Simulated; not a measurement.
# Simulated STM of Ni(110) with every second atom of each close-packed row removed

Aim: Tersoff-Hamann images and vacuum spectra of Ni(110) with every second atom of each close-packed row removed.

Calculated with an electronic-structure code; plane-wave DFT, PBE, built-in PAW, in the first sound run; inputs show where later runs differ.

## Step 1: The starting structure

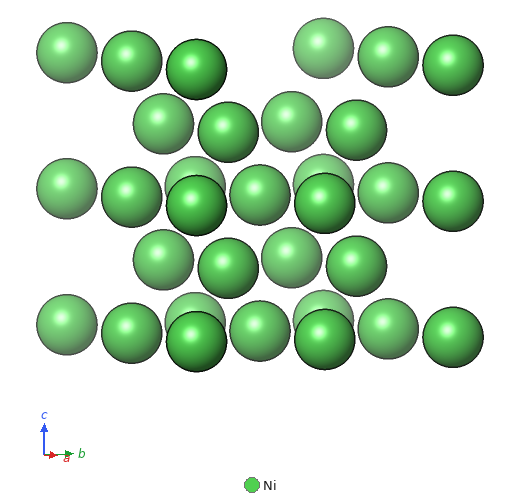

The starting structure, seen from the side, with the c axis up (nickel green). 2×1×1 cells are drawn. Some periodic images of atoms are drawn too.

The cell holds 9 atoms: 9 Ni. Its edges and angles: a = 3.520 Å, b = 4.978 Å, c = 21.978 Å, α = 90.0°, β = 90.0°, γ = 90.0°. Vacuum lies along c.

## Step 2: Relaxing the slab

The structure is relaxed first, because levels and dipoles at a surface follow the positions of the outer atoms.

input.yaml reads:

```yaml
crystal:
  lattice:
    - [3.52, 0.0, 0.0]
    - [0.0, 4.9780317396, 0.0]
    - [0.0, 0.0, 21.9780317396]
  atoms:
    - { symbol: Ni, position: [0.0, 0.0, 0.3867498282], spin: 0.7 }
    - { symbol: Ni, position: [0.0, 0.5, 0.3867498282], spin: 0.7 }
    - { symbol: Ni, position: [0.5, 0.25, 0.4433749141], spin: 0.7 }
    - { symbol: Ni, position: [0.5, 0.75, 0.4433749141], spin: 0.7 }
    - { symbol: Ni, position: [0.0, 0.0, 0.5], spin: 0.7 }
    - { symbol: Ni, position: [0.0, 0.5, 0.5], spin: 0.7 }
    - { symbol: Ni, position: [0.5, 0.25, 0.5566250859], spin: 0.7 }
    - { symbol: Ni, position: [0.5, 0.75, 0.5566250859], spin: 0.7 }
    - { symbol: Ni, position: [0.0, 0.0, 0.6132501718], spin: 0.7 }
magnetization:
  spin_polarized: true
kpoints:
  mp_grid: { grid: [8, 6, 1] }
hamiltonian:
  xc: pbe
scf:
  occupations: { method: fermi_dirac, width: 0.1 }
  convergence: { dr2_threshold: 1.0e-08 }
efield:
  axis: 3
  dipole_correction: true
  ramp_position: 0.97
  ramp_width: 0.06
relax:
  f_tol: 0.015
  max_steps: 90
  constraints: [{ sites: [0, 1, 2, 3] }]
output:
  write_potential: true
  write_density: true
  volumetric_format: npy
```

Run with:

```sh
> dft run input.yaml --threads 4 --pin off --max-ram 6144MiB --backend cpu --events-out ev --progress --plain --runs-dir out
```

Numbers of over 12 decimals in the logs are rounded to 6 here.

Output:

```text
Engine: dft, aarch64-unknown-linux-gnu
Pseudopotentials: kind: paw
Pseudopotential: Ni, paw, valence charge 18, recommended cutoff 420 eV (normal), Ni.paw
Functional definition: PBE
  parameter kappa = 0.804
  parameter beta = 0.066725
  exchange = pbe_x(kappa = kappa, mu = beta*pi^2/3)
  correlation = pbe_c(beta = beta)
Crystal: 9 atoms, lattice volume = 385.114 Å³
Basis set: ecut = 420 eV, 7531 PW (Γ), exchange–correlation on 48×72×300 points (8 copies of the dense FFT grid, shifted against one another)
Bands: 101, of which v1, the nominal top of the filled ones, is band 81 counted from 1 (80 counted from 0)
Symmetry: 4 space group operations
k-points: 20 of 48
Non-local potential: Ni, projectors of the file, l = 0: 3, l = 1: 2, l = 2: 3, l = 3: 1
PAW form: soft (Blöchl's): semilocal exchange-correlation on the pseudo side does not see the compensation charge
PAW one-centre angular grid: Ni, 590 points (default); XC on 64 Gauss nodes
Initial density: superposition of atomic densities (neutral atoms: chi_scale 0, normalization atom)
Starting moments: Σ|m| = 6.3 μB on 9 of 9 sites
Initial wavefunctions: pseudopotential atomic-orbital guess
Functional: x = pbe(κ = 0.804, μ = 0.219515), c = pbe(β = 0.066725)
SCF iter   1: F=—  HF=-52542.994525 eV  |F-HF|=—  |Δ(HF+E_count)|=         —  Δρ=1.89e-2 (↑1.86e-2 ↓1.89e-2)  dr2=1.05e1  dr2_m=6.56e-1  M=6.885 μB ∫|m|=7.160 μB  β_m=1.00  ethr=3.10e-3  p=0.000 e·Å  D=1.05e-7 V/Å  ΔV_dip=-0.00 eV  dr2_dipole=3.68e-2  V_vac-E_F(+/−)=6.98/6.98 eV  ⟨swp⟩=10.8  Hψ=20993  notcnv=0  defer=112
Mixer restart at iter 1: flushing history
efield: sawtooth ramp at fractional position 0.9700 (set: `efield.ramp_position`, or a place that a band, a saddle search or an elastic batch's reference lends), width 0.0600; the density the first Hamiltonian is built on has a dipole p = 0.000 e·Å; the dipole correction subtracts the counter field D = 1.05e-7 V/Å, which shifts the + side's vacuum level by -0.00 eV against the − side's; the planar-averaged density in the ramp window peaks in size at 8.1e-6 e/Å³
preconditioner: auto → LDOS  [metal: Δε(μ)=0.001 eV  Ē_g=6.437 eV  σ=0.100 eV  W_gap=0.00  n_scr=92 (ndim 8)  ℏωp=18.0 eV  f_vac=0.650  D(μ)=21.41/eV (n_scr^D=216)]
spin=Collinear: LDOS preconditioning applied to the charge; magnetization (m = ρ↑ − ρ↓) channel mixes plain (no charge-response kernel on spin).
SCF iter   2: F=—  HF=-52544.826424 eV  |F-HF|=—  |Δ(HF+E_count)|=    1.83e0  Δρ=1.32e-2 (↑1.32e-2 ↓1.00e-2)  dr2=2.97e0  dr2_m=2.52e-2  M=6.921 μB ∫|m|=7.463 μB  β_m=0.36  ethr=3.10e-3  p=0.016 e·Å  D=7.59e-3 V/Å  ΔV_dip=-0.17 eV  dr2_dipole=6.27e-3  V_vac-E_F(+/−)=5.88/6.05 eV  ⟨swp⟩=3.0  Hψ=6894  notcnv=0  defer=256
density mixer auto → msr1: a metal under ldos (density of states about μ 3.94 of a free-electron gas's, 92 screened modes)
SCF iter   3: F=—  HF=-52549.010033 eV  |F-HF|=—  |Δ(HF+E_count)|=    4.18e0  Δρ=3.88e-3 (↑2.94e-3 ↓3.88e-3)  dr2=2.97e-1  dr2_m=5.62e-3  M=7.026 μB ∫|m|=7.695 μB  β_m=0.43  ethr=1.83e-3  p=0.026 e·Å  D=1.20e-2 V/Å  ΔV_dip=-0.26 eV  dr2_dipole=4.32e-6  V_vac-E_F(+/−)=5.06/5.33 eV  ⟨swp⟩=3.1  Hψ=6515  notcnv=0  defer=259
SCF iter   4: F=—  HF=-52551.160950 eV  |F-HF|=—  |Δ(HF+E_count)|=         —  Δρ=5.21e-3 (↑4.26e-3 ↓5.21e-3)  dr2=2.32e-1  dr2_m=6.12e-3  M=7.065 μB ∫|m|=7.823 μB  β_m=0.43  ethr=1.83e-4  p=0.030 e·Å  D=1.40e-2 V/Å  ΔV_dip=-0.31 eV  dr2_dipole=9.54e-4  V_vac-E_F(+/−)=4.60/4.90 eV  ⟨swp⟩=2.5  Hψ=6769  notcnv=0  defer=262
SCF iter   5: F=—  HF=-52551.840826 eV  |F-HF|=—  |Δ(HF+E_count)|=   6.80e-1  Δρ=3.95e-3 (↑1.15e-3 ↓3.95e-3)  dr2=6.49e-2  dr2_m=1.19e-2  M=6.871 μB ∫|m|=7.659 μB  β_m=0.72  ethr=1.43e-4  p=0.028 e·Å  D=1.32e-2 V/Å  ΔV_dip=-0.29 eV  dr2_dipole=2.44e-4  V_vac-E_F(+/−)=4.47/4.76 eV  ⟨swp⟩=2.1  Hψ=6333  notcnv=0  defer=259
SCF iter   6: F=—  HF=-52552.094255 eV  |F-HF|=—  |Δ(HF+E_count)|=   2.53e-1  Δρ=4.07e-3 (↑1.28e-3 ↓4.07e-3)  dr2=6.11e-2  dr2_m=1.01e-2  M=6.629 μB ∫|m|=7.435 μB  β_m=0.86  ethr=4.00e-5  p=0.025 e·Å  D=1.20e-2 V/Å  ΔV_dip=-0.26 eV  dr2_dipole=6.76e-5  V_vac-E_F(+/−)=4.36/4.63 eV  ⟨swp⟩=2.1  Hψ=6615  notcnv=0  defer=258
SCF iter   7: F=—  HF=-52552.100955 eV  |F-HF|=—  |Δ(HF+E_count)|=   6.70e-3  Δρ=9.49e-4 (↑9.33e-4 ↓9.49e-4)  dr2=8.98e-3  dr2_m=4.14e-4  M=6.591 μB ∫|m|=7.389 μB  β_m=0.69  ethr=3.77e-5  p=0.025 e·Å  D=1.15e-2 V/Å  ΔV_dip=-0.25 eV  dr2_dipole=1.74e-5  V_vac-E_F(+/−)=4.30/4.56 eV  ⟨swp⟩=2.0  Hψ=6404  notcnv=0  defer=270
SCF iter   8: F=—  HF=-52552.098679 eV  |F-HF|=—  |Δ(HF+E_count)|=   2.28e-3  Δρ=5.71e-4 (↑2.22e-4 ↓5.71e-4)  dr2=1.15e-3  dr2_m=4.48e-4  M=6.582 μB ∫|m|=7.381 μB  β_m=0.74  ethr=5.54e-6  p=0.025 e·Å  D=1.16e-2 V/Å  ΔV_dip=-0.26 eV  dr2_dipole=3.93e-6  V_vac-E_F(+/−)=4.29/4.55 eV  ⟨swp⟩=2.0  Hψ=6224  notcnv=0  defer=267
SCF iter   9: F=—  HF=-52552.098592 eV  |F-HF|=—  |Δ(HF+E_count)|=   8.68e-5  Δρ=2.40e-4 (↑1.71e-4 ↓2.40e-4)  dr2=1.19e-4  dr2_m=1.23e-4  M=6.579 μB ∫|m|=7.379 μB  β_m=0.87  ethr=7.10e-7  p=0.025 e·Å  D=1.18e-2 V/Å  ΔV_dip=-0.26 eV  dr2_dipole=3.61e-7  V_vac-E_F(+/−)=4.27/4.53 eV  ⟨swp⟩=2.2  Hψ=5851  notcnv=0  defer=267
SCF iter  10: F=—  HF=-52552.098708 eV  |F-HF|=—  |Δ(HF+E_count)|=   1.16e-4  Δρ=2.67e-4 (↑1.60e-4 ↓2.67e-4)  dr2=4.24e-4  dr2_m=2.25e-5  M=6.580 μB ∫|m|=7.380 μB  β_m=0.66  ethr=7.32e-8  p=0.025 e·Å  D=1.17e-2 V/Å  ΔV_dip=-0.26 eV  dr2_dipole=3.55e-6  V_vac-E_F(+/−)=4.26/4.51 eV  ⟨swp⟩=2.4  Hψ=7671  notcnv=0  defer=268
SCF iter  11: F=—  HF=-52552.098604 eV  |F-HF|=—  |Δ(HF+E_count)|=   1.04e-4  Δρ=4.44e-5 (↑4.44e-5 ↓4.30e-5)  dr2=1.59e-5  dr2_m=8.18e-7  M=6.580 μB ∫|m|=7.380 μB  β_m=0.64  ethr=7.32e-8  p=0.025 e·Å  D=1.19e-2 V/Å  ΔV_dip=-0.26 eV  dr2_dipole=3.97e-7  V_vac-E_F(+/−)=4.26/4.52 eV  ⟨swp⟩=2.0  Hψ=7328  notcnv=0  defer=268
SCF iter  12: F=—  HF=-52552.098604 eV  |F-HF|=—  |Δ(HF+E_count)|=   6.54e-7  Δρ=1.95e-5 (↑5.28e-6 ↓1.95e-5)  dr2=2.16e-6  dr2_m=3.59e-7  M=6.580 μB ∫|m|=7.380 μB  β_m=0.61  ethr=9.80e-9  p=0.025 e·Å  D=1.19e-2 V/Å  ΔV_dip=-0.26 eV  dr2_dipole=3.28e-7  V_vac-E_F(+/−)=4.26/4.52 eV  ⟨swp⟩=3.6  Hψ=8469  notcnv=0  defer=268
SCF iter  13: F=—  HF=-52552.098605 eV  |F-HF|=—  |Δ(HF+E_count)|=   1.04e-6  Δρ=1.22e-5 (↑4.91e-6 ↓1.22e-5)  dr2=3.92e-7  dr2_m=1.41e-7  M=6.580 μB ∫|m|=7.381 μB  β_m=0.70  ethr=1.33e-9  p=0.025 e·Å  D=1.19e-2 V/Å  ΔV_dip=-0.26 eV  dr2_dipole=1.31e-10  V_vac-E_F(+/−)=4.26/4.52 eV  ⟨swp⟩=1.1  Hψ=4112  notcnv=0  defer=268
[...]
SCF iter   4: F=—  HF=-52552.182689 eV  |F-HF|=—  |Δ(HF+E_count)|=   2.40e-5  Δρ=8.04e-5 (↑8.04e-5 ↓7.36e-5)  dr2=2.98e-5  dr2_m=1.33e-5  M=6.509 μB ∫|m|=7.293 μB  β_m=0.52  ethr=5.78e-8  p=0.015 e·Å  D=7.14e-3 V/Å  ΔV_dip=-0.16 eV  dr2_dipole=1.34e-6  V_vac-E_F(+/−)=4.36/4.52 eV  ⟨swp⟩=2.0  Hψ=6671  notcnv=0  defer=281
SCF iter   5: F=—  HF=-52552.182712 eV  |F-HF|=—  |Δ(HF+E_count)|=   2.31e-5  Δρ=3.77e-5 (↑3.77e-5 ↓3.66e-5)  dr2=5.32e-6  dr2_m=3.21e-6  M=6.510 μB ∫|m|=7.295 μB  β_m=0.62  ethr=1.84e-8  p=0.015 e·Å  D=7.25e-3 V/Å  ΔV_dip=-0.16 eV  dr2_dipole=3.17e-7  V_vac-E_F(+/−)=4.35/4.51 eV  ⟨swp⟩=2.0  Hψ=7031  notcnv=0  defer=281
SCF iter   6: F=—  HF=-52552.182717 eV  |F-HF|=—  |Δ(HF+E_count)|=   4.83e-6  Δρ=2.96e-5 (↑1.98e-5 ↓2.96e-5)  dr2=3.99e-6  dr2_m=1.33e-6  M=6.511 μB ∫|m|=7.296 μB  β_m=0.68  ethr=3.28e-9  p=0.015 e·Å  D=7.27e-3 V/Å  ΔV_dip=-0.16 eV  dr2_dipole=4.47e-7  V_vac-E_F(+/−)=4.35/4.51 eV  ⟨swp⟩=3.4  Hψ=8915  notcnv=0  defer=281
SCF iter   7: F=—  HF=-52552.182718 eV  |F-HF|=—  |Δ(HF+E_count)|=   8.69e-7  Δρ=1.35e-5 (↑1.16e-5 ↓1.35e-5)  dr2=1.24e-6  dr2_m=1.94e-7  M=6.512 μB ∫|m|=7.296 μB  β_m=0.67  ethr=2.46e-9  p=0.015 e·Å  D=7.28e-3 V/Å  ΔV_dip=-0.16 eV  dr2_dipole=7.46e-8  V_vac-E_F(+/−)=4.35/4.51 eV  ⟨swp⟩=2.1  Hψ=6199  notcnv=0  defer=281
SCF iter   8: F=—  HF=-52552.182718 eV  |F-HF|=—  |Δ(HF+E_count)|=   6.21e-8  Δρ=7.56e-6 (↑3.89e-6 ↓7.56e-6)  dr2=1.92e-7  dr2_m=6.89e-8  M=6.512 μB ∫|m|=7.296 μB  β_m=0.71  ethr=7.68e-10  p=0.015 e·Å  D=7.27e-3 V/Å  ΔV_dip=-0.16 eV  dr2_dipole=2.50e-8  V_vac-E_F(+/−)=4.35/4.51 eV  ⟨swp⟩=2.1  Hψ=6157  notcnv=0  defer=281
SCF iter   9: F=—  HF=-52552.182718 eV  |F-HF|=—  |Δ(HF+E_count)|=   3.05e-7  Δρ=2.42e-6 (↑1.01e-6 ↓2.42e-6)  dr2=2.95e-8  dr2_m=7.80e-9  M=6.512 μB ∫|m|=7.297 μB  β_m=0.77  ethr=1.18e-10  p=0.015 e·Å  D=7.28e-3 V/Å  ΔV_dip=-0.16 eV  dr2_dipole=6.66e-9  V_vac-E_F(+/−)=4.35/4.51 eV  ⟨swp⟩=2.0  Hψ=5889  notcnv=0  defer=281
SCF iter  10: F=—  HF=-52552.182718 eV  |F-HF|=—  |Δ(HF+E_count)|=   2.49e-8  Δρ=1.22e-6 (↑8.00e-7 ↓1.22e-6)  dr2=1.82e-8  dr2_m=8.51e-10  M=6.512 μB ∫|m|=7.297 μB  β_m=0.66  ethr=1.82e-11  p=0.015 e·Å  D=7.27e-3 V/Å  ΔV_dip=-0.16 eV  dr2_dipole=1.06e-9  V_vac-E_F(+/−)=4.35/4.51 eV  ⟨swp⟩=2.1  Hψ=6406  notcnv=0  defer=281
SCF iter  11: F=—  HF=-52552.182718 eV  |F-HF|=—  |Δ(HF+E_count)|=  3.20e-10  Δρ=6.37e-7 (↑3.95e-7 ↓6.37e-7)  dr2=1.63e-9  dr2_m=3.73e-10  M=6.512 μB ∫|m|=7.297 μB  β_m=0.62  ethr=1.12e-11  p=0.015 e·Å  D=7.27e-3 V/Å  ΔV_dip=-0.16 eV  dr2_dipole=7.19e-11  V_vac-E_F(+/−)=4.35/4.51 eV  ⟨swp⟩=2.0  Hψ=5822  notcnv=0  defer=281
SCF iter  12: F=—  HF=-52552.182718 eV  |F-HF|=—  |Δ(HF+E_count)|=   3.65e-9  Δρ=2.98e-7 (↑2.85e-7 ↓2.98e-7)  dr2=4.16e-10  dr2_m=1.96e-10  M=6.512 μB ∫|m|=7.297 μB  β_m=0.76  ethr=1.01e-12  p=0.015 e·Å  D=7.27e-3 V/Å  ΔV_dip=-0.16 eV  dr2_dipole=4.75e-11  V_vac-E_F(+/−)=4.35/4.51 eV  ⟨swp⟩=3.4  Hψ=9182  notcnv=0  defer=281
SCF iter  13: F=-52552.182718 eV  HF=-52552.182718 eV  |F-HF|=1.86e-9  |Δ(HF+E_count)|=   1.94e-9  Δρ=5.64e-7 (↑1.56e-7 ↓5.64e-7)  dr2=2.11e-9  dr2_m=2.64e-10  M=6.512 μB ∫|m|=7.297 μB  ethr=1.00e-12  p=0.015 e·Å  D=7.27e-3 V/Å  ΔV_dip=-0.16 eV  dr2_dipole=2.73e-10  V_vac-E_F(+/−)=4.35/4.51 eV  ⟨swp⟩=6.0  Hψ=23420  notcnv=0
SCF 4 converged in 13 iterations: F = -52552.182718 eV  dr2 = 2.11e-9
relax step   4: F+E_penalty+E_count = -52552.18271822 eV  Δ(F+E_penalty+E_count) = -8.602e-4 eV  max|allowed force component| = 1.080e-2 eV/Å  Δτ_max = 0.0104 Å  (13 SCF iters, accepted)
NSCF: frozen V_eff on 20 k-points
the band table was solved once a step of the walk had ended and its energy, with any forces and stress, was formed, with the checks that follow a solve (21572 applications of the Hamiltonian). They found nothing against the state; the energy, forces and stress were not computed again (output.eigenvalues in the input reference)
WARN: The output density's exchange-correlation potential varies sharply where the density is thin. Do not read a vacuum level from v_tot or v_xc, or from such a field of the output density. On a cell that repeats whose density bears no net charge and no dipole along the vacuum's axis use v_es (v_loc + v_h of the components); under efield.dipole_correction with no amplitude use v_es + v_field, which holds any externa [...]
SCF converged after 13 iterations
Magnetization: 6.5122 μB (84.2561 up, 77.7439 down)
Absolute magnetization: 7.3027 μB (∫|ρ↑−ρ↓|, with the PAW one-centre terms)
Spin contamination: 0.0898 ħ² per cell (⟨S²⟩ above its minimum at these occupations)
Per-site moments (μB) at R_I (Å): [(0.782019, 1.013720), (0.817762, 1.026719), (0.704477, 1.020282), (0.704477, 1.020282), (0.728380, 0.967818), (0.718763, 1.017585), (0.739208, 0.997686), (0.739208, 0.997686), (0.838403, 0.967818)]
Free energy (F): -52552.182718 eV
Harris-Foulkes:  -52552.182718 eV  (|F-HF|=1.86e-9)
Internal energy: -52551.589826 eV  (E = F + TS)
E sigma→0 (E₀):  -52551.886272 eV
Entropy (-TS):   -0.592892 eV (-65.877 meV/atom)
Fermi energy:    1.357480 eV
Dipole field:    D = 0.007288 V/Å  (p = 0.015512 e·Å, saw-weighted, corrected)
Work function:   Φ+ = 4.3529 eV   Φ− = 4.5131 eV
Levels:          The Fermi level and band energies are counted from a zero that moves with the ramp; work functions are not
--- Per-component energies (eV) ---
  E_band       = -5240.385746
  E_kinetic    = 2531.247035
  E_local      = -308146.391537  (includes V_loc(G=0)·N_el)
  E_nonlocal   = 5745.847269
  E_hartree    = 150180.366416
  E_xc         = -751.383216
  E_vxc        = -967.824983  (∫ρ·V_xc dr)
  E_paw        = -14687.946831  (= ΣΔE_a)
  E_vpaw       = -4764.351623  (= ΣTr[D̂ρ^β])
  E_aug_tail   = 0.004745  (compensation charges beyond the density's cutoff)
  E_efield     = 0.000057  (sawtooth field / dipole correction)
  E_vefield    = 0.354861  (∫n·V_field dr)
  E_ewald      = 112576.666235
  E_smearing   = -0.592892  (= −TS)
  E_closure    = 0.000000  (closes the sum)
  Σ components = -52552.182718   (vs F -52552.182718, Δ=0.00e0)
--- Forces (eV/Å), atoms counted from 1 ---
  atom   1  Ni     0.00000000     0.00000000     0.52799799
  atom   2  Ni     0.00000000     0.00000000     0.65451973
  atom   3  Ni     0.00000000     0.11394139    -0.58665326
  atom   4  Ni     0.00000000    -0.11394139    -0.58665326
  atom   5  Ni     0.00000000     0.00000000     0.01079905
  atom   6  Ni     0.00000000     0.00000000     0.00556230
  atom   7  Ni     0.00000000    -0.00610503    -0.00915783
  atom   8  Ni     0.00000000     0.00610503    -0.00915783
  atom   9  Ni     0.00000000     0.00000000    -0.00727985
  max |Σ_I F_I| component: 2.30e-5 eV/Å
--- Band table (eV; the first three rows and the last of 40) ---
  k-point 0 ↑: bands = [... 77 lower, 0.6200, 0.7225, 0.7338, 0.7505, 0.7813, 0.9186, 0.9958, 2.5399, ... 16 higher]
  k-point 1 ↑: bands = [... 77 lower, 0.6383, 0.6509, 0.7041, 0.7102, 0.7769, 0.9662, 0.9806, 1.3398, ... 16 higher]
  k-point 2 ↑: bands = [... 77 lower, 0.5295, 0.6098, 0.6221, 0.6565, 0.7099, 0.7230, 0.7983, 0.9630, ... 16 higher]
  k-point 19 ↓: bands = [... 77 lower, 1.2302, 1.2875, 1.2994, 1.5487, 1.7814, 1.8498, 1.9307, 1.9907, ... 16 higher]
--- Relaxed structure (4 steps of the walk, 4 accepted, 0 SCFs on fresh bases) ---
  F+E_penalty+E_count = -52552.18271822 eV   max|allowed force component| = 1.080e-2 eV/Å
  atoms:
    - { symbol: Ni, position: [0.0, 0.0, 0.3867498282] }
    - { symbol: Ni, position: [0.0, 0.500000, 0.3867498282] }
    - { symbol: Ni, position: [0.500000, 0.250000, 0.443375] }
    - { symbol: Ni, position: [0.500000, 0.75, 0.443375] }
    - { symbol: Ni, position: [0.0, 0.0, 0.498566] }
    - { symbol: Ni, position: [0.0, 0.500000, 0.500883] }
    - { symbol: Ni, position: [0.500000, 0.252186, 0.555974] }
    - { symbol: Ni, position: [0.500000, 0.747814, 0.555974] }
    - { symbol: Ni, position: [0.0, 0.0, 0.605319] }
```

Elapsed: 4.7 min, on 4 threads of Arm Neoverse V1, shared host; peak memory 1.7 GiB; 18 min of CPU time.

The steps of the relaxation:

| step | energy less that of the first step (eV) | largest force component (eV/Å) |
| --- | --- | --- |
| 1 | 0.0000 | 0.9617 |
| 2 | -0.0565 | 0.5754 |
| 3 | -0.0833 | 0.1141 |
| 4 | -0.0841 | 0.0108 |

Forces are held to the 4 operations that the run works with; a distortion that breaks them can't arise in this run.

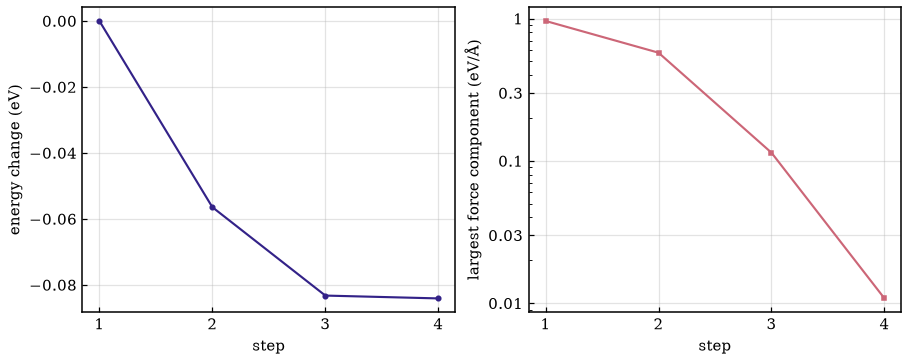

Energy and largest force along the relaxation.

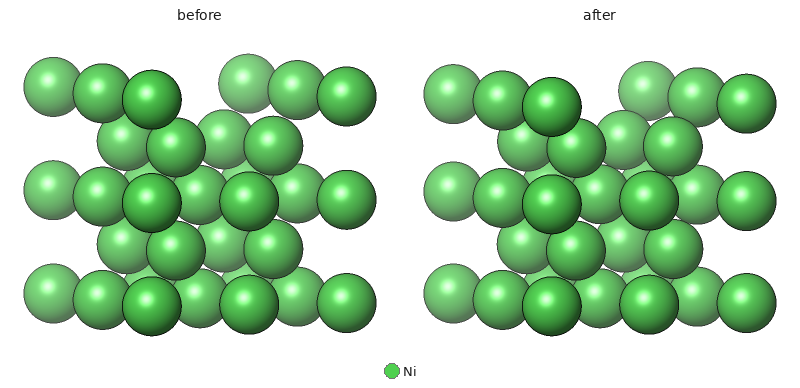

The structure before and after the relaxation, drawn at the same scale.

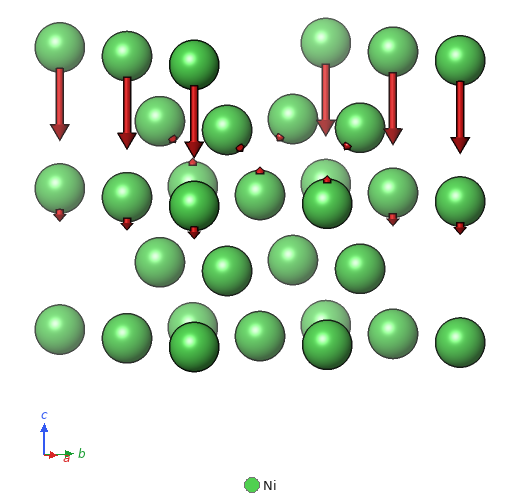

Displacements in the relaxation, exaggerated; the longest in the cell stands for 0.17 Å. 2×1×1 cells are drawn. Some periodic images of atoms are drawn too.

The atoms that moved most (Å):

| atom | dx | dy | dz | length |
| --- | --- | --- | --- | --- |
| Ni9 | 0.000 | 0.000 | -0.174 | 0.174 |
| Ni5 | 0.000 | 0.000 | -0.032 | 0.032 |
| Ni6 | 0.000 | 0.000 | 0.019 | 0.019 |
| Ni8 | 0.000 | -0.011 | -0.014 | 0.018 |
| Ni7 | 0.000 | 0.011 | -0.014 | 0.018 |

Numbers from this step:

```yaml
energy_at_zero_smearing: -52551.8863 eV
total_moment: 6.512 μB
work_function_upper_face: 4.353 eV
work_function_lower_face: 4.513 eV
dipole_along_the_normal: 0.01551 e·Å
step_between_the_vacuum_levels: -0.1602 eV
```

[end of part 1 of 3]

[Logs are printed without paths, hosts, clocks, repeated set-up lines and the standing remarks that a program may print on its own settings, such as how far it seeks lower states.]

[Hosts, paths, dates, database ids (printed as entryN), source tags and the programs' standing remarks are cut or masked in the printed files.]
